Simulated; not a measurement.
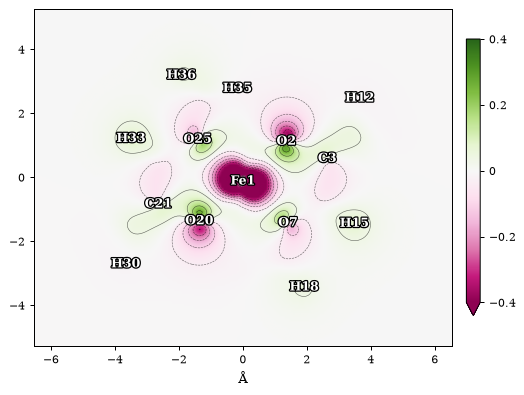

Figure. C10H22FeO4 (triplet). The HOMO−1 (α) on the plane of atoms O2, Fe1 and O25 (values in Å⁻³ᐟ²; the overall sign is arbitrary).

Geometry: r2SCAN-D4/def2-SVP.

Theory: UKS PBE0-D4/def2-TZVP.

```xyz
37

Fe   -0.0236    0.0406    0.0336
O     0.6643   -0.7584    1.5445
C     2.0139   -0.4702    1.7898
C     2.9066   -1.4589    1.0253
C     2.2840   -0.5444    3.2933
C     2.2801    0.9606    1.2953
O     1.6072    1.0586    0.0215
C     1.7420    2.2936   -0.6768
H     2.6098   -2.4840    1.2945
H     2.7595   -1.3379   -0.0599
H     3.9779   -1.3261    1.2549
H     2.0989   -1.5727    3.6400
H     1.5904    0.1228    3.8290
H     3.3212   -0.2713    3.5503
H     3.3527    1.1876    1.1484
H     1.8354    1.7068    1.9815
H     1.0643    2.2240   -1.5379
H     2.7914    2.4254   -0.9926
H     1.4389    3.1334   -0.0264
O    -0.7402    0.8891   -1.4366
C    -1.9216    0.3111   -1.9212
C    -1.5850   -0.8181   -2.9063
C    -2.7729    1.3868   -2.5975
C    -2.6867   -0.2602   -0.7167
O    -1.6897   -0.9165    0.0959
C    -2.1579   -1.5772    1.2686
H    -0.9258   -0.4173   -3.6913
H    -1.0412   -1.6226   -2.3857
H    -2.4842   -1.2473   -3.3808
H    -2.2231    1.7867   -3.4632
H    -2.9487    2.2174   -1.8958
H    -3.7431    0.9981   -2.9498
H    -3.4621   -0.9992   -0.9927
H    -3.1452    0.5498   -0.1173
H    -1.2573   -1.8914    1.8127
H    -2.7829   -2.4400    0.9805
H    -2.7476   -0.8788    1.8890
```

Q: What is the character of this orbital?

A: By Hirshfeld shares it lies mainly on Fe1 (about 85 %). Its energy is −6.04 eV.

Time and hardware: the PBE0-D4/def2-TZVP single point behind this (37 atoms in its input) took 21 s (wall time) on one NVIDIA H100 GPU, with 2 threads of AMD EPYC 7R13. Launch command: `dft run in.yaml --threads 2 --pin off --events-out ev --progress --plain --max-ram 32768MiB --backend cuda --devices 0, --max-vram 18GiB`. The host and GPU were shared, so the time is rough. The program was a development build.
